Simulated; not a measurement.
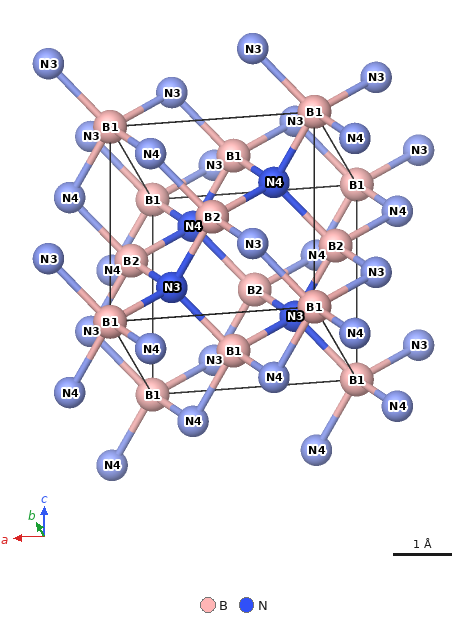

Fig. 1: The input geometry (ball-and-stick view of the cell 2 times as large as that of the calculation, set on its symmetry axes, seen at an oblique angle; neighbours outside the cell are drawn fainter; atoms are numbered from 1 in the order of the input). An atom can appear more than once, as a periodic image.

## Single-point calculation, with input and output: BN

BN (4 atoms in the cell), computed with DFT, PBE, PAW with the program's default frozen-core files, scalar-relativistic, no spin polarisation.

It belongs to a series of runs on one base structure; here: bulk in the slab's orientation, PAW files. Figures and captions count atoms from 1; the log counts them from 0 in places.

Input:
```yaml
crystal:
  lattice:
    - [-1.8123558155, 1.8123558155, 0.0]
    - [0.0, 0.0, 3.624711631]
    - [1.8123558155, 1.8123558155, 0.0]
  atoms:
    - { symbol: B, position: [0.0, 0.0, 0.0] }
    - { symbol: B, position: [0.5, 0.5, 0.5] }
    - { symbol: "N", position: [0.0, 0.25, 0.5] }
    - { symbol: "N", position: [0.5, 0.75, 0.0] }
kpoints:
  mp_grid: { grid: [12, 8, 12] }
scf:
  occupations: { method: fermi_dirac, width: 0.02 }
hamiltonian:
  xc: pbe
  pseudopotentials: { kind: paw }
output:
  forces: true
  stress: true
  eigenvalues: true
  write_density: true
  write_potential: true
  elf: true
  volumetric_format: npy
```

Command:
```bash
dft run input.yaml --threads 2 --pin off --max-ram 4096MiB --backend cpu --events-out ev --progress --plain --runs-dir out
```

Output:
```
Engine: dft, x86_64-unknown-linux-gnu
Pseudopotentials: kind: paw
Pseudopotential: B, paw, valence charge 3, recommended cutoff 420 eV (normal), B.paw
Pseudopotential: N, paw, valence charge 5, recommended cutoff 420 eV (normal), N.paw
Functional definition: PBE
  parameter kappa = 0.804
  parameter beta = 0.06672455060314922
  exchange = pbe_x(kappa = kappa, mu = beta*pi^2/3)
  correlation = pbe_c(beta = beta)
Crystal: 4 atoms, lattice volume = 23.812 Å³
Basis set: ecut = 420 eV, 481 PW (Γ), exchange–correlation on 36×50×36 points (8 copies of the dense FFT grid, shifted against one another)
Bands: 12, of which v1, the nominal top of the filled ones, is band 8 counted from 1 (7 counted from 0)
Symmetry: 16 space group operations
Space group: F-43m (ITA 216), of the structure as read, at distance tolerance 2.9e-5 Å
k-points: 140 of 1152 (time reversal used)
Non-local potential: B, projectors of the file, l = 0: 2, l = 1: 2, l = 2: 1
Non-local potential: N, projectors of the file, l = 0: 2, l = 1: 2, l = 2: 1
PAW form: soft (Blöchl's): semilocal exchange-correlation on the pseudo side does not see the compensation charge
PAW one-centre angular grid: B, 110 points (default); XC on 64 Gauss nodes
PAW one-centre angular grid: N, 110 points (default); XC on 64 Gauss nodes
Initial density: superposition of atomic densities (neutral atoms: chi_scale 0, normalization atom), corrected by the library's trained network
Initial wavefunctions: pseudopotential atomic-orbital guess
Functional: x = pbe(κ = 0.804, μ = 0.2195149727645171), c = pbe(β = 0.06672455060314922)
SCF iter   1: F=—  HF=-1084.551307 eV  |F-HF|=—  |Δ(HF+E_count)|=         —  Δρ=1.62e-3  dr2=3.58e-4  ethr=1.77e-3  ⟨swp⟩=4.8  Hψ=9112  notcnv=0
preconditioner: auto → none  [insulator: Δε(μ)=4.467 eV  Ē_g=17.735 eV  σ=0.020 eV  W_gap=1.00  n_scr=6 (ndim 8)  ℏωp=30.4 eV  f_vac=0.000  D(μ)=0.00/eV (n_scr^D=0)  ε∞_Penn≈3.9]
SCF iter   2: F=—  HF=-1084.551598 eV  |F-HF|=—  |Δ(HF+E_count)|=   2.92e-4  Δρ=8.97e-4  dr2=5.67e-5  ethr=2.24e-6  ⟨swp⟩=2.0  Hψ=4120  notcnv=0
SCF iter   3: F=—  HF=-1084.551708 eV  |F-HF|=—  |Δ(HF+E_count)|=   1.10e-4  Δρ=4.09e-4  dr2=1.26e-5  ethr=3.55e-7  ⟨swp⟩=2.3  Hψ=2745  notcnv=0
SCF iter   4: F=—  HF=-1084.551740 eV  |F-HF|=—  |Δ(HF+E_count)|=   3.14e-5  Δρ=1.08e-4  dr2=1.05e-6  ethr=7.87e-8  ⟨swp⟩=2.8  Hψ=2825  notcnv=0
iter 5 did not close the SCF: its close was put off for the readings that it lacked (scf_convergence_deferred on its scf_iter line)
SCF iter   5: F=-1084.551742 eV  HF=-1084.551742 eV  |F-HF|=4.11e-8  |Δ(HF+E_count)|=   2.45e-6  Δρ=2.16e-5  dr2=4.69e-8  ethr=6.56e-9  ⟨swp⟩=2.4  Hψ=2714  notcnv=0
SCF iter   6: F=-1084.551742 eV  HF=-1084.551742 eV  |F-HF|=2.89e-10  |Δ(HF+E_count)|=   5.72e-8  Δρ=3.06e-6  dr2=6.41e-10  ethr=2.93e-10  ⟨swp⟩=5.0  Hψ=9186  notcnv=0
SCF 1 converged in 6 iterations: F = -1084.551742 eV  dr2 = 6.41e-10
  greatest PAW one-centre occupation: 0.786 electrons in one spin orbital (limit 2), on the N atom at site 3 (counted from 0), in its partial waves of l = 0
SCF converged after 6 iterations
Free energy (F): -1084.551742 eV
Harris-Foulkes:  -1084.551742 eV  (|F-HF|=2.89e-10)
Internal energy: -1084.551742 eV  (E = F + TS)
E sigma→0 (E₀):  -1084.551742 eV
Fermi energy:    13.283568 eV
--- Per-component energies (eV) ---
  E_band       = 51.465598
  E_kinetic    = 370.281910
  E_local      = -352.184199  (includes V_loc(G=0)·N_el)
  E_nonlocal   = 113.033442
  E_hartree    = 98.634597
  E_xc         = -186.659130
  E_vxc        = -232.153354  (∫ρ·V_xc dr)
  E_paw        = -412.809697  (= ΣΔE_a)
  E_vpaw       = -44.781729  (= ΣTr[D̂ρ^β])
  E_aug_tail   = 0.000205  (compensation charges beyond the density's cutoff)
  E_ewald      = -714.848871
  E_smearing   = -0.000000  (= −TS)
  E_closure    = -0.000000  (closes the sum)
  Σ components = -1084.551742   (vs F -1084.551742, Δ=0.00e0)
--- Forces (eV/Å), atoms counted from 1 ---
  atom   1  B     -0.00000000    -0.00000000    -0.00000000
  atom   2  B      0.00000000     0.00000000    -0.00000000
  atom   3  N     -0.00000000     0.00000000    -0.00000000
  atom   4  N     -0.00000000     0.00000000    -0.00000000
  max |Σ_I F_I| component: 1.18e-16 eV/Å
--- Stress (GPa, compression-positive) ---
       -0.007626      -0.000000       0.000000
        0.000000      -0.007626       0.000000
        0.000000       0.000000      -0.006518
  P = ⅓ Tr σ = -0.0073 GPa (-0.073 kbar)
--- Band table (eV; the first three rows and the last of 140) ---
  k-point 0: bands = ["-9.0901", "-3.5537", "2.1860", "6.1860", "6.1860", "11.0505", "11.0505", "11.0505", "15.5134", "19.8428", "19.8428", "19.8428"]
  k-point 1: bands = ["-8.9779", "-3.5184", "2.2801", "5.6694", "6.2806", "10.5145", "10.7612", "11.0098", "15.9877", "19.9268", "19.9352", "20.1890"]
  k-point 2: bands = ["-8.6441", "-3.4494", "2.5586", "4.5262", "6.5600", "9.2213", "9.9885", "10.8747", "16.9681", "20.2120", "20.2278", "20.8790"]
  k-point 139: bands = ["-3.2498", "-3.2498", "3.4988", "3.4988", "4.1477", "4.1477", "4.6046", "4.6046", "20.6216", "20.6216", "24.2493", "24.2493"]
```

File rho_z.tsv:
```
# z_ang	rho[e/angstrom^3]
# format = dft-planar-average/11
# lattice	-1.812355815	1.812355815	0.000000000
# lattice	0.000000000	0.000000000	3.624711631
# lattice	1.812355815	1.812355815	0.000000000
# sites	4
# site	5	0.000000000	0.000000000	0.000000000
# site	5	0.000000000	1.812355815	1.812355815
# site	7	0.906177908	0.906177908	0.906177908
# site	7	-0.906177908	0.906177908	2.718533723
0.000000	7.642511e-1
0.142392	7.475354e-1
0.284784	6.959701e-1
0.427176	6.245989e-1
0.569568	5.734938e-1
0.711961	5.734938e-1
0.854353	6.245989e-1
0.996745	6.959701e-1
1.139137	7.475354e-1
1.281529	7.642511e-1
1.423921	7.475354e-1
1.566313	6.959701e-1
1.708705	6.245989e-1
1.851098	5.734938e-1
1.993490	5.734938e-1
2.135882	6.245989e-1
2.278274	6.959701e-1
2.420666	7.475354e-1
```

File v_z.tsv:
```
# z_ang	v_es[eV]	v_tot[eV]
# format = dft-planar-average/11
# xc	pbe
# density_cutoff_ev	1680
# datasets	B=:simpson_from_first_knot:soft	N=:simpson_from_first_knot:soft
# lattice	-1.812355815	1.812355815	0.000000000
# lattice	0.000000000	0.000000000	3.624711631
# lattice	1.812355815	1.812355815	0.000000000
# sites	4
# site	5	0.000000000	0.000000000	0.000000000
# site	5	0.000000000	1.812355815	1.812355815
# site	7	0.906177908	0.906177908	0.906177908
# site	7	-0.906177908	0.906177908	2.718533723
0.000000	-2.350972e0	-1.516902e1
0.142392	-1.424414e0	-1.417371e1
0.284784	1.056038e0	-1.162722e1
0.427176	4.273638e0	-8.370413e0
0.569568	6.766043e0	-5.853393e0
0.711961	6.766043e0	-5.853393e0
0.854353	4.273638e0	-8.370413e0
0.996745	1.056038e0	-1.162722e1
1.139137	-1.424414e0	-1.417371e1
1.281529	-2.350972e0	-1.516902e1
1.423921	-1.424414e0	-1.417371e1
1.566313	1.056038e0	-1.162722e1
1.708705	4.273638e0	-8.370413e0
1.851098	6.766043e0	-5.853393e0
1.993490	6.766043e0	-5.853393e0
2.135882	4.273638e0	-8.370413e0
2.278274	1.056038e0	-1.162722e1
2.420666	-1.424414e0	-1.417371e1
```

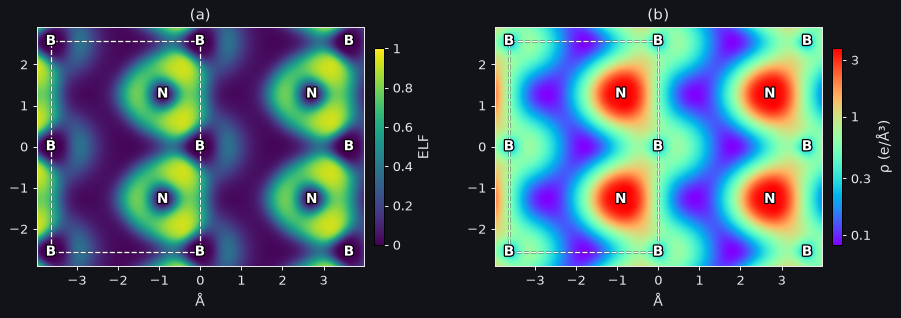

Fig. 2: (a) ELF; (b) valence electron density on the (101) plane of the conventional cell. The section cuts through B and N sites. Away from the nuclei the density in this plane falls to 0.08 e/Å³ at its lowest. In a PAW calculation such maps are meaningful between the atoms, not at the nuclei.

Key numbers:

| quantity | value |
| --- | --- |
| outcome | converged |
| space group (tolerance 0.01 Å) | F-43m (216) |
| electrons treated | 16 |
| free energy | −1084.5517 eV |
| Fermi energy | 13.284 eV |
| gap on the k-point mesh | 4.46 eV |
| pressure | −0.01 GPa |
| largest force (length of the vector) | under 0.001 eV/Å |
| hardware | 2 threads of AMD EPYC (Zen 5), 64 GiB of memory available, shared host |
| wall time | 0.97 s (CPU time 1.8 s) |
| peak memory | 0.39 GiB |
